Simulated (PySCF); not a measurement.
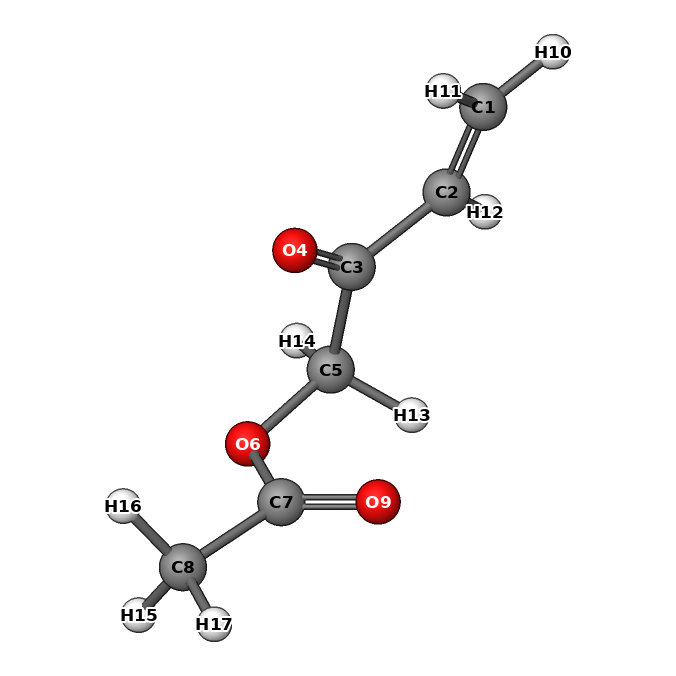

The questions are on isotropic NMR shieldings of the O atoms. Geometry: an end point of a reaction path computed with GFN2-xTB. Method: GIAO PBE0/pcSseg-1 NMR shielding, non-relativistic, gas phase (PySCF 2.14.0).

Give the isotropic NMR shieldings of the O atoms atom by atom.

```json
{"atom": "O4", "σ (ppm)": "−274.1"}
{"atom": "O6", "σ (ppm)": "137.3"}
{"atom": "O9", "σ (ppm)": "−114.4"}
```

Cost: the PBE0/pcSseg-1 NMR shielding run behind this (17 atoms in its input) took 41 s of wall time on one thread of Arm Neoverse N1, with a peak memory of 0.94 GiB. The host was shared with other jobs.
